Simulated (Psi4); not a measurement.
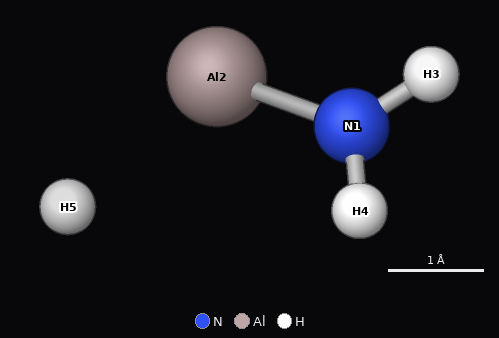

Figure 1. The structure as given in the input (ball-and-stick view, seen at a tilt; atoms are numbered from 1 in the order of the input). Sticks mark near contacts. Bond lengths as drawn: Al–N 1.77 Å and H–N 1.01 Å.

Single-point calculation of AlNH$_{3}$

System: AlNH$_{3}$, multiplicity 2.
Method: r2SCAN/def2-SVP, UKS, dispersion D4 (Psi4 1.11).

**Log**
```
Psi4 1.11 release

   => Loading Basis Set <=

    Name: DEF2-SVP
    Role: ORBITAL
    Keyword: BASIS

         ---------------------------------------------------------
                                   SCF
                              UHF Reference
                        1 Threads,   1525 MiB Core
         ---------------------------------------------------------

  ==> Geometry <==

    Molecular point group: c1
    Full point group: C1

    Geometry (in Angstrom), charge = 0, multiplicity = 2:

       Center              X                  Y                   Z               Mass
    ------------   -----------------  -----------------  -----------------  -----------------
         N           -0.572647975087    -0.964451705932     0.058790839536    14.003074004430
         AL           0.380552024913     0.530248294068     0.004490839536    26.981538530000
         H           -0.307547975087    -1.808951705932     0.539190839536     1.007825032230
         H           -1.466347975087    -1.086451705932    -0.393709160464     1.007825032230
         H           -0.457688975087     2.100001294068    -1.082571160464     1.007825032230

  Running in c1 symmetry.

  Rotational constants: A =      3.67426  B =      0.44825  C =      0.39951 [cm^-1]
  Rotational constants: A = 110151.60720  B =  13438.21599  C =  11977.04678 [MHz]
  Nuclear repulsion =   45.053287533616384

  Charge       = 0
  Multiplicity = 2
  Electrons    = 23
  Nalpha       = 12
  Nbeta        = 11

  ==> Algorithm <==

  SCF Algorithm Type is DF.
  DIIS enabled.
  MOM disabled.
  Fractional occupation disabled.
  Guess Type is SAD.
  Energy threshold   = 1.00e-06
  Density threshold  = 1.00e-06
  Integral threshold = 1.00e-12

  ==> Primary Basis <==

  Basis Set: DEF2-SVP
    Blend: DEF2-SVP
    Number of shells: 23
    Number of basis functions: 47
    Number of Cartesian functions: 49
    Spherical Harmonics?: true
    Max angular momentum: 2

   => Loading Basis Set <=

    Name: (DEF2-SVP AUX)
    Role: JKFIT
    Keyword: DF_BASIS_SCF

  ==> Integral Setup <==

  DFHelper Memory: AOs need 0.005 GiB; user supplied 1.118 GiB.
  SCF_SUBTYPE=INCORE selected. In-core MEM_DF algorithm will be used.
  Using in-core AOs.

  ==> MemDFJK: Density-Fitted J/K Matrices <==

    J tasked:                   Yes
    K tasked:                   Yes
    wK tasked:                   No
    Memory [MiB]:              1144
    Algorithm:                 Core
    Schwarz Cutoff:           1E-12
    Mask sparsity (%):       0.0905
    Fitting Condition:        1E-10

   => Auxiliary Basis Set <=

  Basis Set: (DEF2-SVP AUX)
    Blend: DEF2-UNIVERSAL-JKFIT
    Number of shells: 81
    Number of basis functions: 259
    Number of Cartesian functions: 308
    Spherical Harmonics?: true
    Max angular momentum: 4

  Minimum eigenvalue in the overlap matrix is 2.7854377595E-02.
  Reciprocal condition number of the overlap matrix is 6.0560976668E-03.
    Using symmetric orthogonalization.

  ==> Pre-Iterations <==

  SCF Guess: Superposition of Atomic Densities via on-the-fly atomic UHF (no occupation information).

   -------------------------
    Irrep   Nso     Nmo
   -------------------------
     A         47      47
   -------------------------
    Total      47      47
   -------------------------

  ==> Iterations <==

                           Total Energy        Delta E     RMS |[F,P]|

   @DF-UHF iter SAD:  -297.10154342623275   -2.97102e+02   0.00000e+00
   @DF-UHF iter   1:  -297.84764472187624   -7.46101e-01   9.79996e-03 DIIS/ADIIS
   @DF-UHF iter   2:  -297.91776318005799   -7.01185e-02   6.02221e-03 DIIS/ADIIS
   @DF-UHF iter   3:  -297.95354456038962   -3.57814e-02   7.08845e-04 DIIS/ADIIS
   @DF-UHF iter   4:  -297.95500392315915   -1.45936e-03   2.36988e-04 DIIS/ADIIS
   @DF-UHF iter   5:  -297.95533893494326   -3.35012e-04   1.63742e-04 DIIS/ADIIS
   @DF-UHF iter   6:  -297.95566199639813   -3.23061e-04   1.11440e-04 DIIS/ADIIS
   @DF-UHF iter   7:  -297.95593155190312   -2.69556e-04   4.54527e-05 DIIS
   @DF-UHF iter   8:  -297.95597556454857   -4.40126e-05   1.24505e-05 DIIS
   @DF-UHF iter   9:  -297.95597799491759   -2.43037e-06   3.74660e-06 DIIS
   @DF-UHF iter  10:  -297.95597808914556   -9.42280e-08   1.34235e-06 DIIS
   @DF-UHF iter  11:  -297.95597810086622   -1.17207e-08   6.56925e-07 DIIS
  Energy and wave function converged.

    Wavefunction stable under totally symmetric rotations.
    Lowest totally symmetric eigenvalue: 0.078014
    Lowest UHF->UHF stability eigenvalues:
       A 0.078014

    Stability analysis over.

  ==> Post-Iterations <==

   @Spin Contamination Metric:   5.001538477E-02
   @S^2 Expected:                7.500000000E-01
   @S^2 Observed:                8.000153848E-01
   @S   Expected:                5.000000000E-01
   @S   Observed:                5.000000000E-01

    Orbital Energies [Eh]
    ---------------------

    Alpha Occupied:

       1A    -58.473426     2A    -15.532410     3A     -4.905545
       4A     -3.223262     5A     -3.220345     6A     -3.216666
       7A     -1.096887     8A     -0.642885     9A     -0.596951
      10A     -0.435668    11A     -0.403848    12A     -0.310676

    Alpha Virtual:

      13A      0.064292    14A      0.127360    15A      0.143523
      16A      0.230099    17A      0.242031    18A      0.258073
      19A      0.468906    20A      0.476970    21A      0.558529
      22A      0.568518    23A      0.602685    24A      0.651152
      25A      0.668107    26A      0.763957    27A      0.833403
      28A      0.945752    29A      0.985277    30A      1.065547
      31A      1.100253    32A      1.181680    33A      1.224561
      34A      1.549312    35A      1.724527    36A      1.745534
      37A      1.899117    38A      1.967830    39A      2.039048
      40A      2.192921    41A      2.468812    42A      2.530779
      43A      2.829019    44A      2.940412    45A      3.133230
      46A      3.480297    47A      3.698994

    Beta Occupied:

       1A    -58.469528     2A    -15.531228     3A     -4.898045
       4A     -3.217212     5A     -3.216408     6A     -3.211229
       7A     -1.094419     8A     -0.640826     9A     -0.581682
      10A     -0.406830    11A     -0.359890

    Beta Virtual:

      12A      0.031805    13A      0.088793    14A      0.146373
      15A      0.183725    16A      0.245330    17A      0.257303
      18A      0.261875    19A      0.487190    20A      0.498072
      21A      0.576619    22A      0.609599    23A      0.625675
      24A      0.677548    25A      0.684834    26A      0.823152
      27A      0.836881    28A      0.950908    29A      0.993545
      30A      1.064746    31A      1.101405    32A      1.192733
      33A      1.229608    34A      1.549252    35A      1.772305
      36A      1.791669    37A      1.900283    38A      2.004202
      39A      2.041771    40A      2.194138    41A      2.470934
      42A      2.530709    43A      2.830189    44A      2.940368
      45A      3.135852    46A      3.480882    47A      3.700657

    Final Occupation by Irrep:
              A
    DOCC [    11 ]
    SOCC [     1 ]
    NA   [    12 ]
    NB   [    11 ]

  @DF-UHF Final Energy:  -297.95597810086622

   => Energetics <=

    Nuclear Repulsion Energy =             45.0532875336163841
    One-Electron Energy =                -502.3326269450706150
    Two-Electron Energy =                 159.3233613105879840
    Total Energy =                       -297.9559781008662185

  UHF NO Occupations:
  HONO-2 :   10  A 1.9996259
  HONO-1 :   11  A 1.9752044
  HONO-0 :   12  A 1.0000000
  LUNO+0 :   13  A 0.0247956
  LUNO+1 :   14  A 0.0003741
  LUNO+2 :   15  A 0.0001263
  LUNO+3 :   16  A 0.0000107

Computation Completed

Properties will be evaluated at   0.000000,   0.000000,   0.000000 [a0]

Properties computed using the SCF density matrix

 Multipole Moments:

 ------------------------------------------------------------------------------------
     Multipole            Electronic (a.u.)      Nuclear  (a.u.)        Total (a.u.)
 ------------------------------------------------------------------------------------

 L = 1.  Multiply by 2.5417464519 to convert [e a0] to [Debye]
 Dipole X            :          2.5422740           -2.4433109            0.0989631
 Dipole Y            :          0.4186737           -1.2346266           -0.8159529
 Dipole Z            :          1.2590989           -0.8828284            0.3762705
 Magnitude           :                                                    0.9039648

 ------------------------------------------------------------------------------------

	total time  =          2 seconds =       0.03 minutes

   => Loading Basis Set <=

    Name: DEF2-SVP
    Role: ORBITAL
    Keyword: BASIS

   => R2SCAN-D4(BJ,EEQ)ATM: Empirical Dispersion <=

        a1 =       0.515592
        a2 =       5.773429
       alp =      16.000000
        s6 =       1.000000
        s8 =       0.601875
        s9 =       1.000000
        ga =       3.000000
        gc =       2.000000
        wf =       6.000000

         ---------------------------------------------------------
                                   SCF
                              UKS Reference
                        1 Threads,   1525 MiB Core
         ---------------------------------------------------------

  ==> Geometry <==

    Molecular point group: c1
    Full point group: C1

    Geometry (in Angstrom), charge = 0, multiplicity = 2:

       Center              X                  Y                   Z               Mass
    ------------   -----------------  -----------------  -----------------  -----------------
         N           -0.572647975087    -0.964451705932     0.058790839536    14.003074004430
         AL           0.380552024913     0.530248294068     0.004490839536    26.981538530000
         H           -0.307547975087    -1.808951705932     0.539190839536     1.007825032230
         H           -1.466347975087    -1.086451705932    -0.393709160464     1.007825032230
         H           -0.457688975087     2.100001294068    -1.082571160464     1.007825032230

  Running in c1 symmetry.

  Rotational constants: A =      3.67426  B =      0.44825  C =      0.39951 [cm^-1]
  Rotational constants: A = 110151.60720  B =  13438.21599  C =  11977.04678 [MHz]
  Nuclear repulsion =   45.053287533616384

  Charge       = 0
  Multiplicity = 2
  Electrons    = 23
  Nalpha       = 12
  Nbeta        = 11

  ==> Algorithm <==

  SCF Algorithm Type is DF.
  DIIS enabled.
  MOM disabled.
  Fractional occupation disabled.
  Guess Type is READ.
  Energy threshold   = 1.00e-06
  Density threshold  = 1.00e-06
  Integral threshold = 1.00e-12

  ==> Primary Basis <==

  Basis Set: DEF2-SVP
    Blend: DEF2-SVP
    Number of shells: 23
    Number of basis functions: 47
    Number of Cartesian functions: 49
    Spherical Harmonics?: true
    Max angular momentum: 2

  ==> DFT Potential <==

   => LibXC <=

    Version 7.1.2

   => Composite Functional: R2SCAN-D4BJEEQATM <=

    r2SCAN Meta-GGA XC Functional  (0.1021/acs.jpclett.0c02405)

    Deriv               =              1
    GGA                 =           TRUE
    Meta                =           TRUE

    Exchange Hybrid     =          FALSE
    MP2 Hybrid          =          FALSE

   => Exchange Functionals <=

    1.0000   XC_MGGA_X_R2SCAN

   => Correlation Functionals <=

    1.0000   XC_MGGA_C_R2SCAN

   => LibXC Density Thresholds  <==

    XC_MGGA_C_R2SCAN:  1.00E-15
    XC_MGGA_X_R2SCAN:  1.00E-11

   => Molecular Quadrature <=

    Radial Scheme          =       TREUTLER
    Pruning Scheme         =           NONE
    Nuclear Scheme         =       TREUTLER

    Blocking Scheme        =         OCTREE
    BS radius alpha        =              1
    Pruning alpha          =              1
    Radial Points          =             75
    Spherical Points       =            302
    Total Points           =         109482
    Total Blocks           =            885
    Max Points             =            256
    Max Functions          =             47
    Weights Tolerance      =       1.00E-15

   => Loading Basis Set <=

    Name: (DEF2-SVP AUX)
    Role: JKFIT
    Keyword: DF_BASIS_SCF

   => Loading Basis Set <=

    Name: DEF2-SVP
    Role: ORBITAL
    Keyword: BASIS

  Reading orbitals from file scr/output.molecule1.4058016.180.npy, no projection.

  ==> Integral Setup <==

  DFHelper Memory: AOs need 0.005 GiB; user supplied 0.798 GiB.
  SCF_SUBTYPE=INCORE selected. In-core MEM_DF algorithm will be used.
  Using in-core AOs.

  ==> MemDFJK: Density-Fitted J/K Matrices <==

    J tasked:                   Yes
    K tasked:                    No
    wK tasked:                   No
    Memory [MiB]:               816
    Algorithm:                 Core
    Schwarz Cutoff:           1E-12
    Mask sparsity (%):       0.0905
    Fitting Condition:        1E-10

   => Auxiliary Basis Set <=

  Basis Set: (DEF2-SVP AUX)
    Blend: DEF2-UNIVERSAL-JKFIT
    Number of shells: 81
    Number of basis functions: 259
    Number of Cartesian functions: 308
    Spherical Harmonics?: true
    Max angular momentum: 4

  Cached 100.0% of DFT collocation blocks in 0.320 [GiB].

  Minimum eigenvalue in the overlap matrix is 2.7854377595E-02.
  Reciprocal condition number of the overlap matrix is 6.0560976668E-03.
    Using symmetric orthogonalization.

  ==> Pre-Iterations <==

  SCF Guess: Orbitals guess was supplied from a previous computation.

   -------------------------------------------------------
    Irrep   Nso     Nmo     Nalpha   Nbeta   Ndocc  Nsocc
   -------------------------------------------------------
     A         47      47      12      11      11       1
   -------------------------------------------------------
    Total      47      47      12      11      11       1
   -------------------------------------------------------

  ==> Iterations <==

                           Total Energy        Delta E     RMS |[F,P]|

   @DF-UKS iter   0:  -298.74962986735960   -2.98750e+02   2.90455e-03
   @DF-UKS iter   1:  -298.75912093111810   -9.49106e-03   5.91119e-04 DIIS/ADIIS
   @DF-UKS iter   2:  -298.75903524563421    8.56855e-05   7.31807e-04 DIIS/ADIIS
   @DF-UKS iter   3:  -298.75995312104880   -9.17875e-04   2.41552e-04 DIIS/ADIIS
   @DF-UKS iter   4:  -298.76001103269346   -5.79116e-05   6.57611e-05 DIIS
   @DF-UKS iter   5:  -298.76002354089826   -1.25082e-05   3.58339e-05 DIIS
   @DF-UKS iter   6:  -298.76002861852112   -5.07762e-06   9.66702e-06 DIIS
   @DF-UKS iter   7:  -298.76002948200522   -8.63484e-07   4.29862e-06 DIIS
   @DF-UKS iter   8:  -298.76002956643435   -8.44291e-08   8.95412e-07 DIIS
  Energy and wave function converged.

  ==> Post-Iterations <==

   Electrons on quadrature grid:
      Nalpha   =   12.0000061443 ; deviation = 6.144e-06
      Nbeta    =   11.0000034729 ; deviation = 3.473e-06
      Ntotal   =   23.0000096172 ; deviation = 9.617e-06

   @Spin Contamination Metric:   1.614052790E-02
   @S^2 Expected:                7.500000000E-01
   @S^2 Observed:                7.661405279E-01
   @S   Expected:                5.000000000E-01
   @S   Observed:                5.000000000E-01

    Orbital Energies [Eh]
    ---------------------

    Alpha Occupied:

       1A    -55.766723     2A    -14.154042     3A     -4.078608
       4A     -2.621611     5A     -2.619748     6A     -2.615463
       7A     -0.788907     8A     -0.451475     9A     -0.403369
      10A     -0.276753    11A     -0.241112    12A     -0.186549

    Alpha Virtual:

      13A     -0.056182    14A      0.008279    15A      0.022512
      16A      0.118686    17A      0.131434    18A      0.141143
      19A      0.319250    20A      0.319742    21A      0.378049
      22A      0.387650    23A      0.415522    24A      0.463620
      25A      0.474915    26A      0.558605    27A      0.593747
      28A      0.731314    29A      0.737100    30A      0.790823
      31A      0.876716    32A      0.894603    33A      0.990727
      34A      1.279672    35A      1.455687    36A      1.477212
      37A      1.640448    38A      1.699234    39A      1.783258
      40A      1.946646    41A      2.162352    42A      2.231711
      43A      2.496470    44A      2.604410    45A      2.797440
      46A      3.152518    47A      3.360935

    Beta Occupied:

       1A    -55.764705     2A    -14.153270     3A     -4.076389
       4A     -2.619127     5A     -2.615622     6A     -2.612484
       7A     -0.788048     8A     -0.450069     9A     -0.395619
      10A     -0.248073    11A     -0.240875

    Beta Virtual:

      12A     -0.104954    13A     -0.030062    14A      0.033888
      15A      0.042765    16A      0.132598    17A      0.142613
      18A      0.162618    19A      0.344323    20A      0.348822
      21A      0.399363    22A      0.433238    23A      0.444875
      24A      0.491928    25A      0.512726    26A      0.597829
      27A      0.616935    28A      0.740840    29A      0.755319
      30A      0.793238    31A      0.883693    32A      0.905267
      33A      1.002356    34A      1.281089    35A      1.529683
      36A      1.549180    37A      1.644659    38A      1.762250
      39A      1.792400    40A      1.951659    41A      2.167993
      42A      2.235302    43A      2.498376    44A      2.605523
      45A      2.802644    46A      3.156125    47A      3.366336

    Final Occupation by Irrep:
              A
    DOCC [    11 ]
    SOCC [     1 ]
    NA   [    12 ]
    NB   [    11 ]

  @DF-UKS Final Energy:  -298.76002956643435

   => Energetics <=

    Nuclear Repulsion Energy =             45.0532875336163841
    One-Electron Energy =                -502.4194584632368787
    Two-Electron Energy =                 185.1549638039247725
    DFT Exchange-Correlation Energy =     -26.5481788391082141
    Empirical Dispersion Energy =          -0.0006436016304120
    VV10 Nonlocal Energy =                  0.0000000000000000
    Total Energy =                       -298.7600295664343548

  UHF NO Occupations:
  HONO-2 :   10  A 1.9992683
  HONO-1 :   11  A 1.9927272
  HONO-0 :   12  A 1.0000000
  LUNO+0 :   13  A 0.0072728
  LUNO+1 :   14  A 0.0007317
  LUNO+2 :   15  A 0.0000772
  LUNO+3 :   16  A 0.0000094

Computation Completed

Properties will be evaluated at   0.000000,   0.000000,   0.000000 [a0]

Properties computed using the SCF density matrix

 Multipole Moments:

 ------------------------------------------------------------------------------------
     Multipole            Electronic (a.u.)      Nuclear  (a.u.)        Total (a.u.)
 ------------------------------------------------------------------------------------

 L = 1.  Multiply by 2.5417464519 to convert [e a0] to [Debye]
 Dipole X            :          2.3828655           -2.4433109           -0.0604454
 Dipole Y            :          0.3457319           -1.2346266           -0.8888946
 Dipole Z            :          1.1985451           -0.8828284            0.3157167
 Magnitude           :                                                    0.9452324

 ------------------------------------------------------------------------------------

	total time  =          9 seconds =       0.15 minutes

    Psi4 run time: 0:00:10.92
```

The run was set up as follows.

**The input (input.dat)**
```
memory 1600 MB

molecule molecule1 {
  0 2
  N      0.076841    -1.023053     0.425962
  Al     1.030041     0.471647     0.371662
  H      0.341941    -1.867553     0.906362
  H     -0.816859    -1.145053    -0.026538
  H      0.191800     2.041400    -0.715400
  symmetry c1
}

set globals {
  basis     def2-SVP
  reference uks
}

set reference uhf
set stability_analysis follow
set max_attempts 5
energy('scf')
set reference uks
set stability_analysis none
set guess read
set guess_mix false

energy('r2scan-d4')
```

Launch command:
```bash
psi4 input.dat output.dat -n 1
```

**Key numbers**

- outcome: converged
- total energy: −298.760030 hartree
- dispersion energy: −0.000644 hartree
- basis functions: 47
- ⟨S²⟩: 0.766
- dipole moment: 2.40 D
- hardware: 1 thread of Intel Xeon @ 2.50GHz (Skylake/Cascade Lake), 176 GiB of memory available, shared host
- wall time: 13 s
- peak memory: 0.55 GiB
